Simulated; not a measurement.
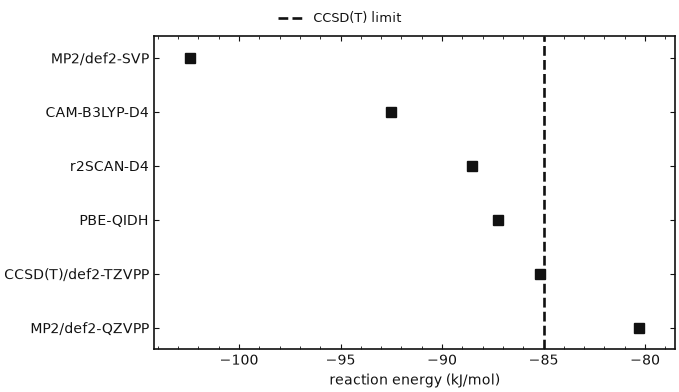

Electronic reaction energy of C₂H₇BSe (CBC[SeH]) + AlNH₄ ([NH2][AlH2]) → CH₇AlBN (CB[NH][AlH2]) + CH₄Se (C[SeH]) (SMILES in brackets) at several levels (functionals in def2-TZVPP unless a basis is named), isolated molecules at PBE0-D4 triple-zeta geometries, minima by their frequencies, no zero-point or thermal terms. The line is frozen-core CCSD(T) at the basis limit (MP2 extrapolated from triple and quadruple zeta, plus CCSD(T) less MP2 in a smaller set). PBE-QIDH holds a correlation term that converges slowly with the basis, so part of the distance to the limit is basis error. No dispersion term is added to PBE-QIDH. The distance of MP2/def2-SVP, CCSD(T)/def2-TZVPP and MP2/def2-QZVPP to the limit includes basis error.

**Which level comes closest to the line (CCSD(T) limit), and which misses most?**

Closest CCSD(T)/def2-TZVPP (−85.2 kJ/mol), against −85.0 kJ/mol; farthest MP2/def2-SVP (−102.4 kJ/mol).

**Give the values.**

| level | kJ/mol | less CCSD(T) limit |
| --- | --- | --- |
| MP2/def2-SVP | −102.4 | −17.4 |
| CAM-B3LYP-D4 | −92.5 | −7.5 |
| r2SCAN-D4 | −88.5 | −3.5 |
| PBE-QIDH | −87.2 | −2.2 |
| CCSD(T)/def2-TZVPP | −85.2 | −0.2 |
| MP2/def2-QZVPP | −80.3 | 4.7 |
| CCSD(T) limit | −85.0 | 0.0 |

Caveats: no scalar relativity up to krypton; outer-core shells are correlated without core-valence functions, which makes the correlated values less sure; one conformer of each flexible molecule.
